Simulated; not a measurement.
# Bands of CdI₂ on BN, by sheet

One sheet of CdI₂ on one of BN. The atoms are relaxed. Colours show on which sheet each state lies. Computed with LDA (a plane-wave cutoff of 420 eV and 12 × 12 × 1 k-points). Zero is the highest filled state on the path.

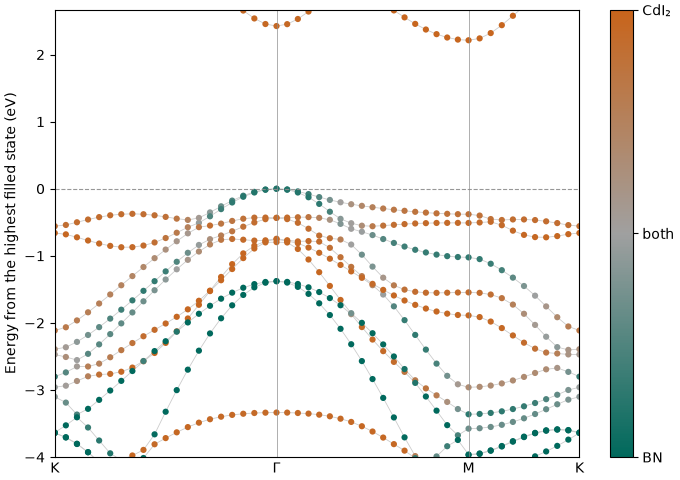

The highest filled state on the path, at Γ, lies mostly on BN; the lowest empty one, at M, lies mostly on CdI₂. The gap between them is 2.21 eV, which LDA as a rule makes too small. Electrons would gather on CdI₂ and holes on BN: a type-II line-up. The functional's gap error differs between the two materials, which can move close edges past each other. Spin–orbit coupling is left out; a second run with it takes the gap on the mesh from 2.21 to 2.17 eV.

Cost of the run (SCF, states at listed k-points, fields at the nuclei and DOS, LDA, CdB3I2N3, 9 atoms, k-mesh 12×12×1, cutoff 420 eV): 57 s of wall time on 4 threads of Arm Neoverse V2, shared host.
